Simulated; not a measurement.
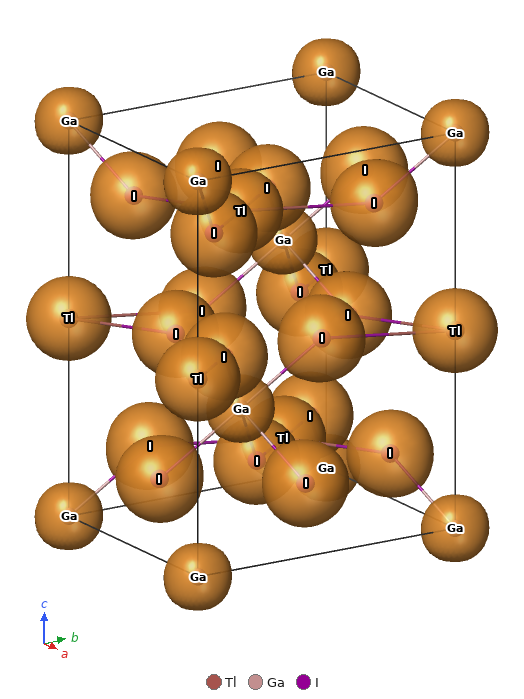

*TlGaI6. Isosurface of the valence pseudo-density at 0.5 e/Å³ (orange), seen slightly off an axis. Sticks mark near contacts.*

Space group R-3m; a cell that goes back to a database of computed crystals (as listed there, or changed since), not necessarily the ambient phase; started from the LaAlH6-166 prototype, which need not be the ambient phase.

Level of theory: DFT, PBEsol, plane waves, PAW.

Q: What does this surface tell about the bonding?

A: At this value the density breaks into separate islands; it holds about 75 % of the electrons treated as valence (semicore included). It bridges none of the near contacts. It is pinched off along the sampled Ga–I (2.75 Å) and Tl–I (3.57 Å) contacts. On the grid the lowest density along these lines, outside the cores, is 0.33 e/Å³ (Ga–I, 2.75 Å) and 0.1 e/Å³ (Tl–I, 3.57 Å).

Run time: the PBEsol relaxation behind this (8 atoms in its input) took 2.1 min on 4 threads of Intel Xeon at 2.5 GHz (Skylake/Cascade Lake), with a peak memory of 1.1 GiB. The host was shared, so the time is rough. The program was a development build.
